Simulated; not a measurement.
Geometry relaxation of AlH2Cl3

System: AlH2Cl3.
Method: RKS B3LYP-D4/6-31G*.

The input holds or restrains some coordinates. It belongs to a series of runs on one base structure; here: pulled along the bonds that form and break, towards end A. Figures and captions count atoms from 1; the log counts them from 0 in places.

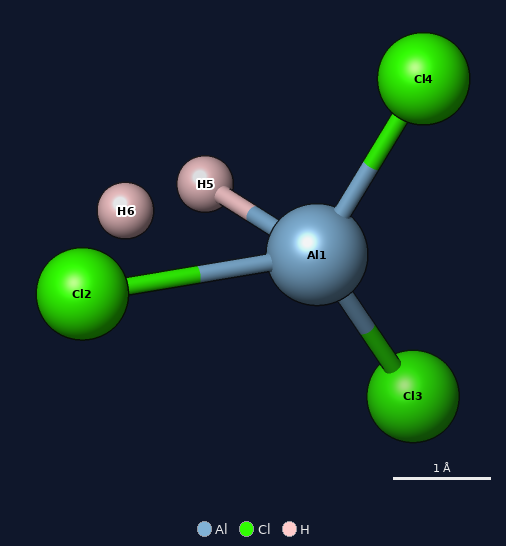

*The structure as given in the input (ball-and-stick view, seen at a tilt; atoms are numbered from 1 in the order of the input). Sticks mark near contacts.*

Bond lengths as drawn: Al–Cl 2.23 to 2.58 Å and Al–H 1.86 Å.

### Input
```yaml
crystal:
  periodic: [false, false, false]
  atoms:
    - { symbol: Al, position_ang: [0.0, 0.0, 0.0] }
    - { symbol: Cl, position_ang: [0.0, 0.0, 2.58] }
    - { symbol: Cl, position_ang: [1.9312, 0.0, -1.115] }
    - { symbol: Cl, position_ang: [-1.9312, 0.0, -1.115] }
    - { symbol: H, position_ang: [0.0777, -1.7634, 0.5865] }
    - { symbol: H, position_ang: [0.0662, -1.5022, 1.5585] }
basis:
  gaussian: { orbitals: "6-31G*" }
hamiltonian:
  xc: b3lyp
  dispersion: d4
relax:
  f_tol: 0.15
  max_steps: 25
  restrain:
    - { distance: [0, 4], at: 2.76, k: 30.0 }
    - { distance: [5, 1], at: 2.57, k: 30.0 }
    - { distance: [0, 1], at: 2.23, k: 30.0 }
    - { distance: [5, 4], at: 0.66, k: 30.0 }
output:
  orbitals: {}
```

Run as:
```bash
dft run input.yaml --threads 1 --pin off --max-ram 2048MiB --backend cpu --events-out ev --progress --plain --runs-dir out
```

### Log
```
The last accepted step is kept in [file] (removed where the run ends without a failure and the disk answers)
Engine: dft, x86_64-unknown-linux-gnu
Functional definition: B3LYP
  parameter a0 = 0.2
  parameter ax = 0.72
  parameter ac = 0.81
  exchange = (1 - a0 - ax)*slater_x + ax*b88_x + a0*exact_x
  correlation = (1 - ac)*vwn_rpa_c + ac*lyp_c
799 factors; integrals over basis functions are off by at most 5.8e-4 eV
mean field evaluation 1: about -44198.3623 eV, gradient 2.3e1 eV
mean field evaluation 2: about -44196.0688 eV, gradient 3.7e1 eV
mean field evaluation 4: about -44200.1692 eV, gradient 1.2e0 eV
mean field evaluation 8: about -44200.1826 eV, gradient 7.7e-3 eV
mean field -44200.18257558 eV, -1624.3267496927 hartree, gradient 5.4e-6 eV, S^2 0.000000; 0 other end points of the search recorded, 0 dependent functions left out
the calculation of the forces begins
reference -44200.18283851 eV, -1624.3267593551 hartree; 33, 33 occupied and 47, 47 virtual orbitals, 799 factors
relax step   1: F+E_penalty+E_count = -44200.45877603 eV  Δ(F+E_penalty+E_count) = +0.000e0 eV  max|allowed force component| = 2.442e0 eV/Å  E_restraint = 24.27569937 eV  max|allowed force component, restraints' pulls added| = 2.516e1 eV/Å  Δτ_max = 0.0000 Å  (26 SCF iters, accepted)
  distance Al 0 - H 4 = 1.8600 Å
  distance H 5 - Cl 1 = 1.8178 Å
  distance Al 0 - Cl 1 = 2.5800 Å
  distance H 5 - H 4 = 1.0065 Å
these checks for a lower state are left out or cut short: starts, cluster_reference, orbital_swaps, neighbouring_geometries, increment
799 factors; integrals over basis functions are off by at most 6.0e-4 eV
mean field evaluation 16: about -44200.1357 eV, gradient 9.9e0 eV
mean field -44200.83225234 eV, -1624.3506248732 hartree, gradient 7.2e-6 eV, S^2 0.000000; 0 other end points of the search recorded, 0 dependent functions left out
the calculation of the forces begins
reference -44200.83251307 eV, -1624.3506344549 hartree; 33, 33 occupied and 47, 47 virtual orbitals, 799 factors
relax step   2: F+E_penalty+E_count = -44201.09962104 eV  Δ(F+E_penalty+E_count) = -6.408e-1 eV  max|allowed force component| = 2.172e0 eV/Å  E_restraint = 9.75971359 eV  max|allowed force component, restraints' pulls added| = 1.543e1 eV/Å  Δτ_max = 0.1948 Å  (32 SCF iters, accepted)
  distance Al 0 - H 4 = 2.1864 Å
  distance H 5 - Cl 1 = 2.0961 Å
  distance Al 0 - Cl 1 = 2.5122 Å
  distance H 5 - H 4 = 0.7921 Å
these checks for a lower state are left out or cut short: starts, cluster_reference, orbital_swaps, neighbouring_geometries, increment
799 factors; integrals over basis functions are off by at most 8.8e-4 eV
mean field -44201.26182276 eV, -1624.3664112952 hartree, gradient 1.1e-5 eV, S^2 0.000000; 0 other end points of the search recorded, 0 dependent functions left out
the calculation of the forces begins
reference -44201.26208014 eV, -1624.3664207535 hartree; 33, 33 occupied and 47, 47 virtual orbitals, 799 factors
relax step   3: F+E_penalty+E_count = -44201.53572699 eV  Δ(F+E_penalty+E_count) = -4.361e-1 eV  max|allowed force component| = 2.939e0 eV/Å  E_restraint = 1.74994037 eV  max|allowed force component, restraints' pulls added| = 8.790e0 eV/Å  Δτ_max = 0.1945 Å  (28 SCF iters, accepted)
  distance Al 0 - H 4 = 2.5037 Å
  distance H 5 - Cl 1 = 2.3905 Å
  distance Al 0 - Cl 1 = 2.3659 Å
  distance H 5 - H 4 = 0.6772 Å
these checks for a lower state are left out or cut short: starts, cluster_reference, orbital_swaps, neighbouring_geometries, increment
799 factors; integrals over basis functions are off by at most 9.3e-4 eV
mean field evaluation 32: about -44201.9625 eV, gradient 1.0e-1 eV
mean field -44201.97064069 eV, -1624.3924598737 hartree, gradient 1.5e-5 eV, S^2 0.000000; 0 other end points of the search recorded, 0 dependent functions left out
the calculation of the forces begins
reference -44201.97089595 eV, -1624.3924692542 hartree; 33, 33 occupied and 47, 47 virtual orbitals, 799 factors
relax step   4: F+E_penalty+E_count = -44202.25401671 eV  Δ(F+E_penalty+E_count) = -7.183e-1 eV  max|allowed force component| = 2.866e0 eV/Å  E_restraint = 0.03233129 eV  max|allowed force component, restraints' pulls added| = 2.705e0 eV/Å  Δτ_max = 0.1995 Å  (27 SCF iters, accepted)
  distance Al 0 - H 4 = 2.7218 Å
  distance H 5 - Cl 1 = 2.5636 Å
  distance Al 0 - Cl 1 = 2.2080 Å
  distance H 5 - H 4 = 0.6732 Å
these checks for a lower state are left out or cut short: starts, cluster_reference, orbital_swaps, neighbouring_geometries, increment
799 factors; integrals over basis functions are off by at most 7.6e-4 eV
mean field -44202.25317401 eV, -1624.4028427814 hartree, gradient 2.0e-5 eV, S^2 0.000000; 0 other end points of the search recorded, 0 dependent functions left out
the calculation of the forces begins
reference -44202.25343121 eV, -1624.4028522335 hartree; 33, 33 occupied and 47, 47 virtual orbitals, 799 factors
relax step   5: F+E_penalty+E_count = -44202.54028584 eV  Δ(F+E_penalty+E_count) = -2.863e-1 eV  max|allowed force component| = 1.514e0 eV/Å  E_restraint = 0.08847838 eV  max|allowed force component, restraints' pulls added| = 7.575e-1 eV/Å  Δτ_max = 0.1999 Å  (26 SCF iters, accepted)
  distance Al 0 - H 4 = 2.7506 Å
  distance H 5 - Cl 1 = 2.5845 Å
  distance Al 0 - Cl 1 = 2.1939 Å
  distance H 5 - H 4 = 0.7256 Å
these checks for a lower state are left out or cut short: starts, cluster_reference, orbital_swaps, neighbouring_geometries, increment
799 factors; integrals over basis functions are off by at most 8.1e-4 eV
mean field -44202.26493867 eV, -1624.4032751249 hartree, gradient 6.8e-6 eV, S^2 0.000000; 0 other end points of the search recorded, 0 dependent functions left out
the calculation of the forces begins
reference -44202.26519793 eV, -1624.4032846525 hartree; 33, 33 occupied and 47, 47 virtual orbitals, 799 factors
relax step   6: F+E_penalty+E_count = -44202.54929622 eV  Δ(F+E_penalty+E_count) = -9.010e-3 eV  max|allowed force component| = 1.294e0 eV/Å  E_restraint = 0.14255367 eV  max|allowed force component, restraints' pulls added| = 2.261e0 eV/Å  Δτ_max = 0.1903 Å  (27 SCF iters, rejected (line search))
  distance Al 0 - H 4 = 2.7507 Å
  distance H 5 - Cl 1 = 2.5888 Å
  distance Al 0 - Cl 1 = 2.1897 Å
  distance H 5 - H 4 = 0.7462 Å
these checks for a lower state are left out or cut short: starts, cluster_reference, orbital_swaps, neighbouring_geometries, increment
799 factors; integrals over basis functions are off by at most 8.4e-4 eV
mean field -44202.26181887 eV, -1624.4031604742 hartree, gradient 2.2e-5 eV, S^2 0.000000; 0 other end points of the search recorded, 0 dependent functions left out
the calculation of the forces begins
reference -44202.26207803 eV, -1624.4031699983 hartree; 33, 33 occupied and 47, 47 virtual orbitals, 799 factors
relax step   7: F+E_penalty+E_count = -44202.54725577 eV  Δ(F+E_penalty+E_count) = -6.970e-3 eV  max|allowed force component| = 1.319e0 eV/Å  E_restraint = 0.06902580 eV  max|allowed force component, restraints' pulls added| = 3.580e-2 eV/Å  Δτ_max = 0.0946 Å  (26 SCF iters, accepted)
  distance Al 0 - H 4 = 2.7590 Å
  distance H 5 - Cl 1 = 2.5801 Å
  distance Al 0 - Cl 1 = 2.1859 Å
  distance H 5 - H 4 = 0.7106 Å
799 factors; integrals over basis functions are off by at most 8.4e-4 eV
mean field evaluation 64: about -44202.2536 eV, gradient 5.2e-1 eV
```

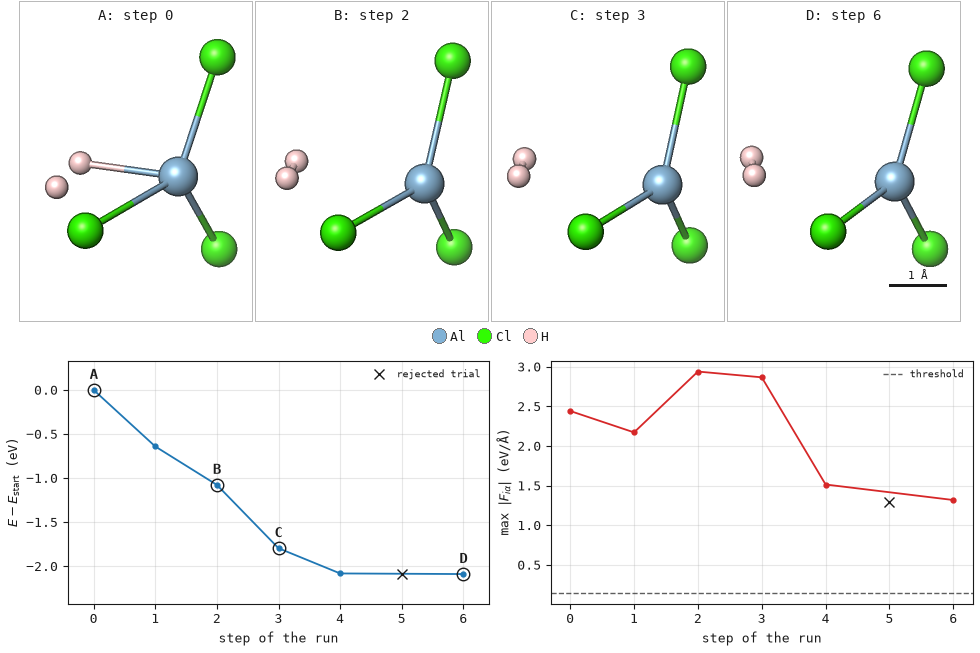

*Frames of the restrained relaxation (ball-and-stick view, seen at a tilt) above the curves, on which the letters mark them (the first geometry is step 0 here and step 1 in the log).*

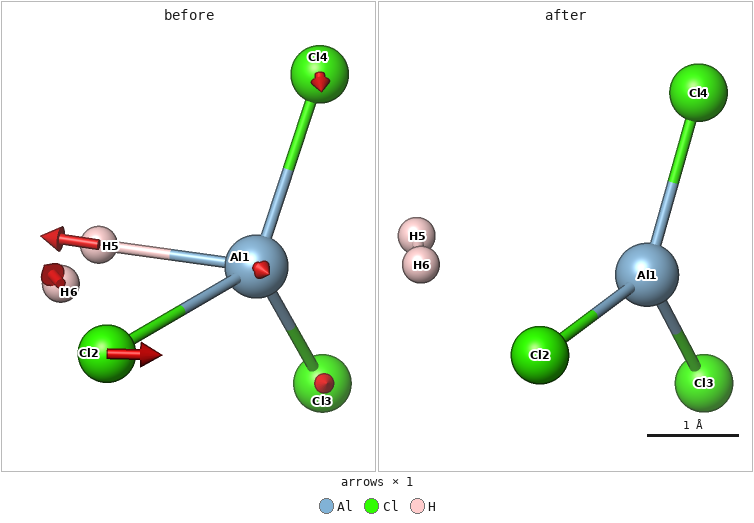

*Before (left) and after (right) the restrained relaxation, at one scale (ball-and-stick view, seen at a tilt). The red arrows give the displacements, at true length.*

Over 6 geometry steps the energy falls by 2.088 eV. The largest force component goes from 2.4 to 1.3 eV/Å. The line search rejected the trial step at point 5 (counted from 0) and went back. H5 moves most after the best rigid fit: 0.69 Å. Largest moves by element: H 0.69 Å, Cl 0.62 Å, Al 0.24 Å. Among the contacts that change: Al1–H5 1.860 → 2.759 Å, Al1–Cl2 2.580 → 2.186 Å, H5–H6 1.007 → 0.711 Å, Al1–Cl3 2.230 → 2.083 Å. New bonds form: H5–H6 (1.01 → 0.71 Å). (Atoms are counted from 1 in the order of the input.)

```
mean field -44202.26181887 eV, -1624.4031604742 hartree, gradient 2.2e-5 eV, S^2 0.000000; 1 other end points of the search recorded, 0 dependent functions left out
the calculation of the forces begins
reference -44202.26207803 eV, -1624.4031699984 hartree; 33, 33 occupied and 47, 47 virtual orbitals, 799 factors
Total energy: -44202.54751493 eV, -1624.4136596110 hartree
Atom 0 at    -0.002097     0.240265     0.058265 Å, force     0.005213     0.118780     1.318503 eV/Å
Atom 1 at    -0.004185     0.489347     2.229971 Å, force    -0.006707     0.124850    -1.221686 eV/Å
Atom 2 at     1.808036     0.196879    -0.970651 Å, force    -0.002093     0.002785     0.011951 eV/Å
Atom 3 at    -1.812520     0.148503    -0.966615 Å, force     0.000096    -0.002377     0.012107 eV/Å
Atom 4 at     0.089826    -2.412174     0.812073 Å, force     0.049234    -1.029624    -1.114112 eV/Å
Atom 5 at     0.064841    -1.928420     1.331959 Å, force    -0.045743     0.785586     0.993237 eV/Å
Dipole moment:     0.001932    -0.099507    -0.089826 e Å
```

### Trajectory as extended XYZ (Å, eV, eV/Å), 7 frames, from step=1 to step=7
```
6
Properties=species:S:1:pos:R:3:forces:R:3 step=1 energy=-44200.45878
Al    0.0000    0.0000    0.0000    0.0455  -1.0616   0.2480
Cl    0.0000    0.0000    2.5800   -0.0198   0.6887  -1.5062
Cl    1.9312    0.0000   -1.1150   -1.5833   0.2979   1.0368
Cl   -1.9312    0.0000   -1.1150    1.6048   0.2500   1.0740
H     0.0777   -1.7634    0.5865   -0.0397   0.0284   1.5891
H     0.0662   -1.5022    1.5585   -0.0074  -0.2034  -2.4417
6
Properties=species:S:1:pos:R:3:forces:R:3 step=2 energy=-44201.09962
Al   -0.0057    0.1563    0.0392    0.0827  -0.8991   0.7590
Cl   -0.0056    0.1308    2.5512   -0.0374   1.0474  -2.1718
Cl    1.9127    0.0056   -1.1025   -1.6835   0.3182   1.1074
Cl   -1.9139    0.0050   -1.1028    1.6312   0.2900   1.0959
H     0.0846   -1.9298    0.6876   -0.0042  -0.1408   0.4849
H     0.0718   -1.6335    1.4222    0.0113  -0.6157  -1.2755
6
Properties=species:S:1:pos:R:3:forces:R:3 step=3 energy=-44201.53573
Al   -0.0111    0.3237    0.1047    0.1120  -1.2104   0.4425
Cl   -0.0125    0.2949    2.4704   -0.0219   0.7473  -2.3988
Cl    1.8739    0.0132   -1.0761   -1.6271   0.5041   1.1698
Cl   -1.8775    0.0123   -1.0775    1.5288   0.4766   1.1299
H     0.0919   -2.0984    0.7302    0.0670  -1.5712  -2.9393
H     0.0792   -1.8112    1.3433   -0.0587   1.0536   2.5958
6
Properties=species:S:1:pos:R:3:forces:R:3 step=4 energy=-44202.25402
Al   -0.0110    0.3785    0.1180    0.0826  -0.8703   0.4615
Cl   -0.0165    0.4319    2.3254   -0.0073   0.4633  -1.5358
Cl    1.7941    0.0610   -1.0073   -0.7321   0.3802   0.6275
Cl   -1.8039    0.0572   -1.0114    0.6534   0.3557   0.5887
H     0.0985   -2.2678    0.7452    0.0804  -1.7913  -2.8665
H     0.0827   -1.9265    1.3252   -0.0771   1.4624   2.7246
6
Properties=species:S:1:pos:R:3:forces:R:3 step=5 energy=-44202.54029
Al   -0.0052    0.1977    0.0888   -0.0041   0.3035   1.5144
Cl   -0.0091    0.5156    2.2596   -0.0063   0.0006  -1.3098
Cl    1.7706    0.1815   -0.9711    0.2942  -0.0303  -0.0681
Cl   -1.7809    0.1554   -0.9717   -0.2835  -0.0445  -0.0581
H     0.1059   -2.4490    0.8293    0.0422  -0.6478  -0.5877
H     0.0626   -1.8668    1.2602   -0.0427   0.4186   0.5092
6
Properties=species:S:1:pos:R:3:forces:R:3 step=6 energy=-44202.54930 accepted=F
Al   -0.0078    0.2928    0.0646    0.0182  -0.1318   1.1990
Cl   -0.0130    0.4678    2.2473   -0.0057   0.2449  -1.2936
Cl    1.7876    0.1701   -0.9979   -0.0585   0.0800   0.1248
Cl   -1.7984    0.1477   -1.0009    0.0428   0.0706   0.1183
H     0.0869   -2.3640    0.7710    0.0057  -0.1098  -0.0287
H     0.0888   -1.9800    1.4109   -0.0026  -0.1539  -0.1197
6
Properties=species:S:1:pos:R:3:forces:R:3 step=7 energy=-44202.54726
Al   -0.0021    0.2403    0.0583    0.0052   0.1188   1.3185
Cl   -0.0042    0.4893    2.2300   -0.0067   0.1249  -1.2217
Cl    1.8080    0.1969   -0.9707   -0.0021   0.0028   0.0120
Cl   -1.8125    0.1485   -0.9666    0.0001  -0.0024   0.0121
H     0.0898   -2.4122    0.8121    0.0492  -1.0296  -1.1141
H     0.0648   -1.9284    1.3320   -0.0457   0.7856   0.9932
```

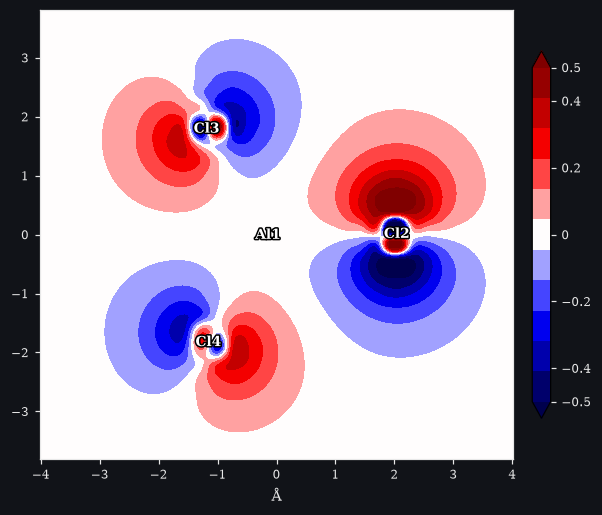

*The HOMO on the plane of atoms Cl3, Al1 and Cl4 (values in Å⁻³ᐟ²; the overall sign is arbitrary).*

Its energy is −8.99 eV.

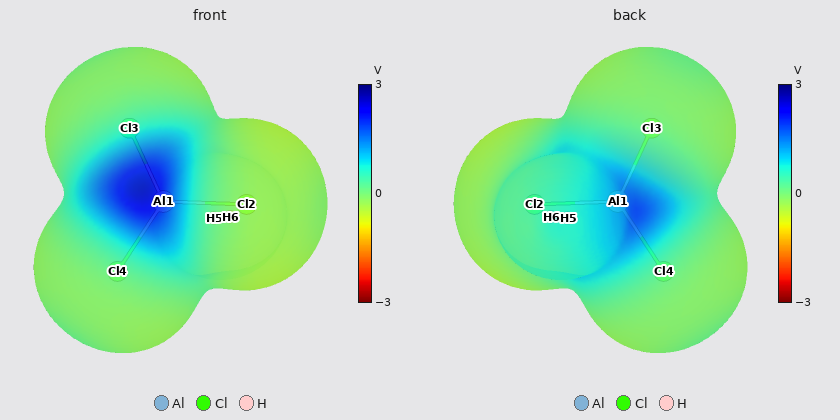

*The electrostatic potential painted on the density surface at 0.001 e/bohr³, seen at a tilt and from behind; red is negative and blue positive.*

### Results in brief

- outcome: converged under the restraints of the input
- total energy: −44202.5475 eV
- mean-field energy: −44202.2621 eV
- largest force (length of the vector) at the end, held atoms and coordinates included: 1.518 eV/Å
- hardware: 1 thread of Intel Xeon @ 2.60GHz (Ice Lake), 24 GiB of memory available, shared host
- wall time: 24 s
- peak memory: 0.18 GiB
